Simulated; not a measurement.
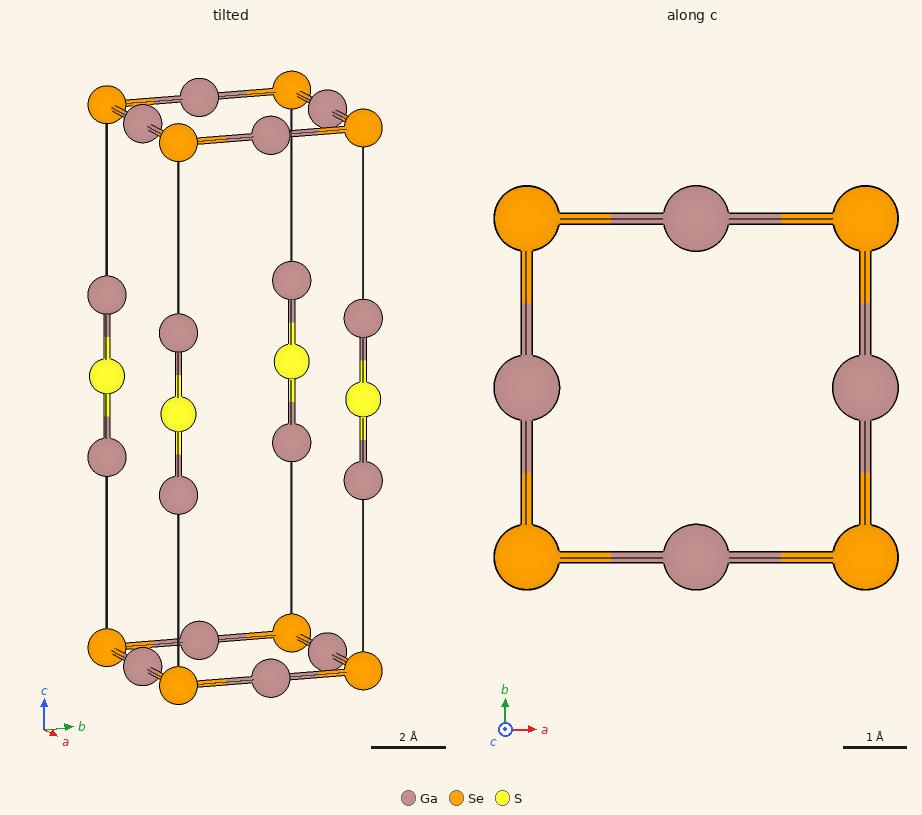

Ball-and-stick drawing of the structure, looking slightly off an axis and along the c axis. One conventional unit cell is outlined, and atoms on its boundary appear in each equivalent place. Cell: a = 5.43 Å, b = 5.43 Å, c = 15.19 Å, α = 90.00°, β = 90.00°, γ = 90.00°.

The structure comes from a random cell made by a generator, so it need not be a real form of the compound. Earlier steps of the study may have refined or changed the cell and positions. It was the input of a calculation with the program.

In words:

Answer. The structure is one of Ga$_{4}$SeS. The lattice is primitive tetragonal and the space group P4/mmm (No. 123). One cell contains 4 Ga, 1 Se, 1 S, 6 atoms in all. Around each Se lie four Ga in a square planar arrangement at about 2.7 Å. The coordination shell of S holds two Ga in a linear arrangement at about 2.3 Å. Ga takes two kinds of site: 2g with one S at about 2.3 Å; 2f with two Se in a linear arrangement at about 2.7 Å.

All computed values are from DFT PBE, scalar-relativistic, plane waves, PAW. Settings: E_cut = 420 eV, k-points on an 8×8×4 grid, Gaussian smearing of 0.1 eV, no spin polarisation.

What does the calculation say: metal or gapped?

Answer. A metal: bands cross the Fermi level.

How are the electrons shared out in a Bader analysis?

Answer. Ga +0.40 to +0.50 e; Se -0.79 e; S -1.00 e.

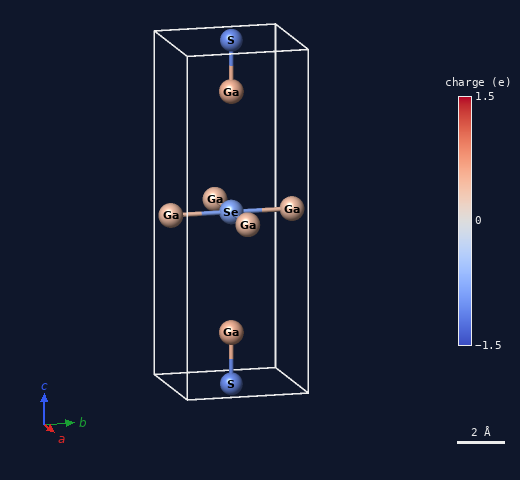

The atoms coloured by those charges. The run's cell of 6 atoms is drawn, so axes and origin can differ from the first picture.

Does this geometry sit at a stationary point of the energy?

Answer. Yes. The largest force is 0.01 eV/Å. The pressure is 0.0 GPa, close to zero.

Cost: the PBE single point behind this (6 atoms in its input) took 90 s of wall time on one thread of AMD EPYC 9R45 (Zen 5), with a peak memory of 1.9 GiB. Command: `dft run input.yaml --threads 1 --pin off --max-ram 2560MiB --backend cpu --events-out ev --progress --plain --runs-dir out`. The host was shared, so the time is rough. The program was a development build.
